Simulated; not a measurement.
**Run report: Rf²⁺, atomic calculation**

- system: the Rf²⁺ ion in the configuration [Rn] 5f14 6d0.25 7s1.75 (6d3/2: 0.25).
- method: Dirac Kohn-Sham, PBE, spin-unpolarised, spherical densities, finite nucleus (the in-house radial solver)

Summary:

- outcome: converged
- total energy: −38712.2587 hartree
- kinetic energy: 51354.3869 hartree
- electron–nucleus energy: −103544.7167 hartree
- Hartree energy: 14083.2469 hartree
- exchange–correlation energy: −605.175789 hartree
- radius at density 0.001 e/bohr³: 4.22 bohr
- SCF iterations: 15
- hardware: 1 thread of Arm Neoverse V2, 95 GiB of memory available, shared host

The input:
```
Z 104
configuration [Rn] 5f14 7s1.75 6d0.25
relativity Dirac
functional pbe,pbe
spin unpolarised
j_filling energy
nucleus finite rms 5.9532 fm
c 137.035999084
```

Energies in input and log are in hartree, lengths in bohr (the nuclear radius in fm).

The run was one of a batch that the task file lists, launched with:
```bash
python <driver script> task.json out
```

Output:
```
1s1/2   1   2.0000       -5774.75634757
2s1/2   1   2.0000       -1133.45981211
2p1/2   1   2.0000       -1100.04204565
2p3/2   1   4.0000        -835.75593525
3s1/2   1   2.0000        -297.37821621
3p1/2   1   2.0000        -281.51913755
3p3/2   1   4.0000        -218.71303521
3d3/2   1   4.0000        -193.83449047
3d5/2   1   6.0000        -182.16740251
4s1/2   1   2.0000         -81.49379687
4p1/2   1   2.0000         -73.96614276
4p3/2   1   4.0000         -56.61983224
4d3/2   1   4.0000         -44.80247479
4d5/2   1   6.0000         -41.80092659
4f5/2   1   6.0000         -26.23361523
4f7/2   1   8.0000         -25.38077953
5s1/2   1   2.0000         -19.78704118
5p1/2   1   2.0000         -16.58672728
5p3/2   1   4.0000         -11.94091451
5d3/2   1   4.0000          -7.26810805
5d5/2   1   6.0000          -6.58974817
5f5/2   1   6.0000          -1.36052440
5f7/2   1   8.0000          -1.25049558
6s1/2   1   2.0000          -3.48391706
6p1/2   1   2.0000          -2.48413912
6p3/2   1   4.0000          -1.72213270
7s1/2   1   1.7500          -0.73659226
6d3/2   1   0.2500          -0.68714040
6d5/2   1   0.0000          -0.63854717
Etot -38712.2586976522
Ekin 51354.38693215712
Encl -103544.71673557526
Eh 14083.246895044067
Exc -605.1757892781277
err 1.7791729838615588e-08
it 15
```

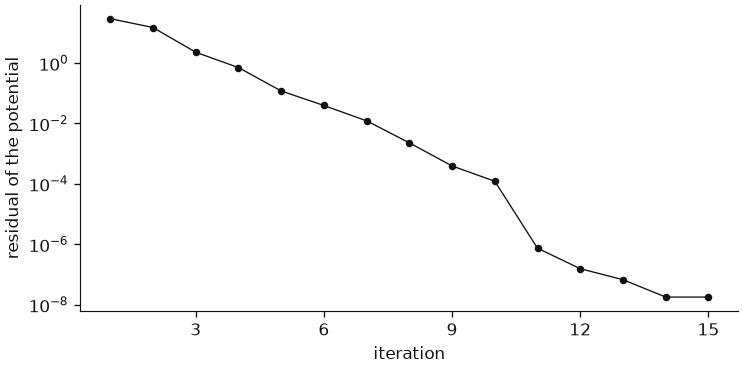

Figure 1. Convergence: residual of the potential against the iteration. The residual falls almost steadily, with no more than small rises or pauses. It goes from 29 to 1.8×10⁻⁸ in 15 steps.

Orbitals:

```
orbital  occupation  energy (eV)  ⟨r⟩ (bohr)  outer maximum (bohr)
     1s           2    −157139.1     0.01125               0.00636
     2s           2     −30843.0     0.04625                0.0398
  2p1/2           2     −29933.7     0.03662                0.0271
  2p3/2           4     −22742.1     0.04863                0.0378
     3s           2      −8092.1      0.1214                 0.113
  3p1/2           2      −7660.5      0.1130                 0.104
  3p3/2           4      −5951.5      0.1344                 0.125
  3d3/2           4      −5274.5      0.1151                0.0949
  3d5/2           6      −4957.0      0.1211                 0.100
     4s           2      −2217.6      0.2612                 0.251
  4p1/2           2      −2012.7      0.2575                 0.246
  4p3/2           4      −1540.7      0.2977                 0.285
  4d3/2           4      −1219.1      0.2903                 0.271
  4d5/2           6      −1137.5      0.3016                 0.281
  4f5/2           6     −713.853      0.2826                 0.233
  4f7/2           8     −690.646      0.2879                 0.237
     5s           2     −538.433      0.5261                 0.507
  5p1/2           2     −451.348      0.5391                 0.515
  5p3/2           4     −324.929      0.6224                 0.591
  5d3/2           4     −197.775      0.6732                 0.620
  5d5/2           6     −179.316      0.7008                 0.643
     6s           2      −94.802       1.143                  1.05
  6p1/2           2      −67.597       1.255                  1.13
  6p3/2           4      −46.862       1.517                  1.34
  5f5/2           6      −37.022      0.9250                 0.735
  5f7/2           8      −34.028      0.9536                 0.751
     7s        1.75      −20.044       2.847                  2.55
  6d3/2        0.25      −18.698       2.178                  1.76
  6d5/2           0      −17.376       2.307                  1.87
```

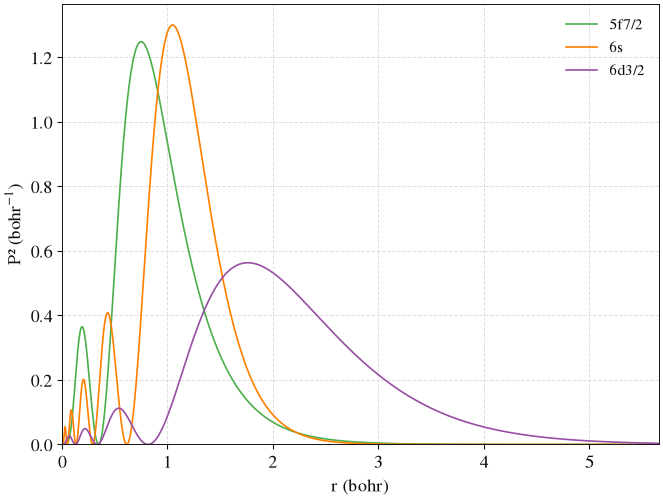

Figure 2. The radial probability densities P² (large components) of 5f7/2, 6d3/2 and 6s. 5f7/2: outer maximum at 0.751 bohr, ⟨r⟩ = 0.954 bohr, 1 node, eigenvalue −34.0 eV; 6s: outer maximum at 1.05 bohr, ⟨r⟩ = 1.14 bohr, 5 nodes, eigenvalue −94.8 eV; 6d3/2: outer maximum at 1.76 bohr, ⟨r⟩ = 2.18 bohr, 3 nodes, eigenvalue −18.7 eV. The innermost lobes are too small to be seen at this scale.

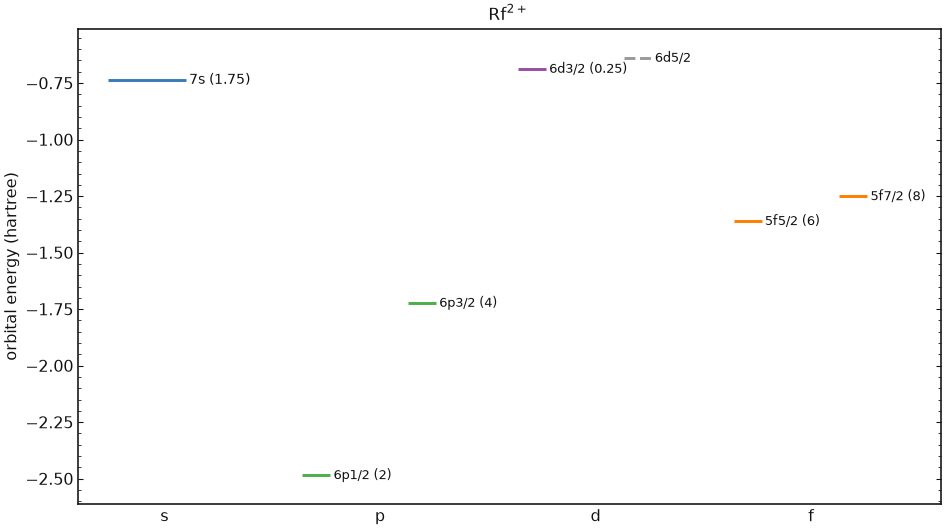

Figure 3. The outer levels are drawn by angular momentum (occupations in brackets, the lower j at the left of each column, empty levels dashed). The highest occupied level is 6d3/2 at −0.687 hartree. The highest 4 occupied levels, from the top down, are 6d3/2 (−0.687 hartree), 7s (−0.737 hartree), 5f7/2 (−1.25 hartree), 5f5/2 (−1.36 hartree). The lowest empty level drawn is 6d5/2 at −0.639 hartree. Spin-orbit splittings: 6d 0.0486 hartree, 5f 0.110 hartree, 6p 0.762 hartree.

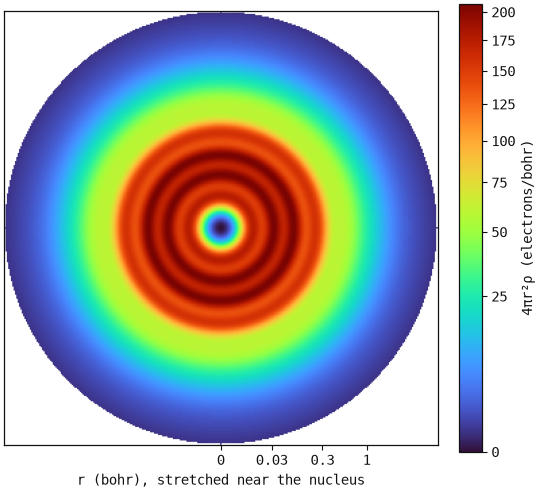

Figure 4. The radial density 4πr²ρ as a disc about the nucleus, with the radius drawn as r to the power 0.3. There are 5 maxima, at r = 0.00681, 0.0348, 0.0993, 0.239 and 0.541 bohr, parted by minima at 0.0150, 0.0614, 0.172 and 0.488 bohr, inside which lie 2.2, 10.7, 30.3 and 63.9 electrons. The outermost maximum rises little above the minimum before it. The configuration has 7 principal shells, so not every shell has a maximum of its own.

Cost: the run behind this needed 0.2 s on one thread of Arm Neoverse V2. The machine was shared with other jobs.
